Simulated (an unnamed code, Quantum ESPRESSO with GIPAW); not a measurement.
# ³¹P NMR of P₂O₅ glass, atom by atom

The model of phosphate glass has 28 atoms (P₈O₂₀). It was melted and quenched by classical molecular dynamics and then relaxed with PBE. Each point is one P atom, with its shielding from a GIPAW calculation (PBE, Quantum ESPRESSO) and the mean angle at its bridging oxygens. All of them sit in tetrahedra with three bridging oxygens.

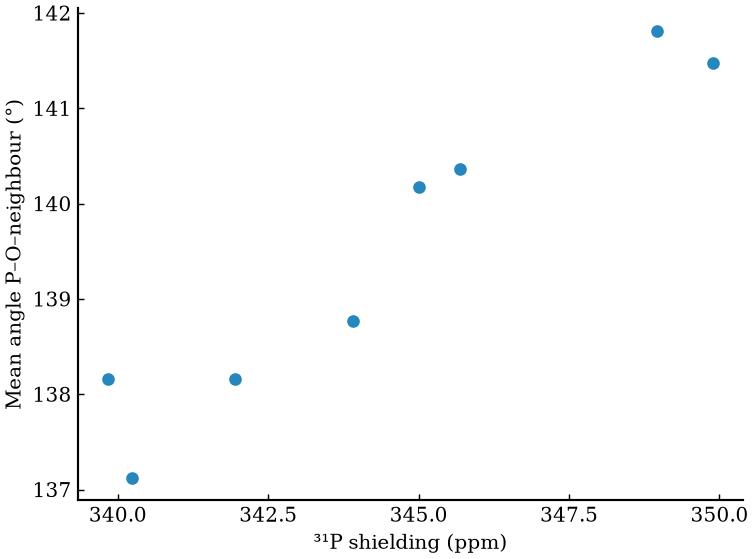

The shielding rises as the angle opens, by 2.10 ppm a degree (correlation 0.96). How widely the values spread hangs on the fast quench and the small cell; the trend doesn't.

Wall times in the study that this comes from, which may hold more runs than are used here (PBE, P2O5, 28 atoms, k-mesh 2×2×2), on shared hosts:

| program | run | cutoff | hardware | wall time |
| --- | --- | --- | --- | --- |
| unnamed code | cell relaxation | 420 eV | 4 threads of Arm Neoverse V1 | 2.8 min |
| unnamed code | SCF and fields at the nuclei | 420 eV | 4 threads of Arm Neoverse V1 | 13 s |

Each time is that of one step. Some steps read the files of earlier runs, which need not all be listed here.

[This study's Quantum ESPRESSO runs used a patched development version (8.0dev).]
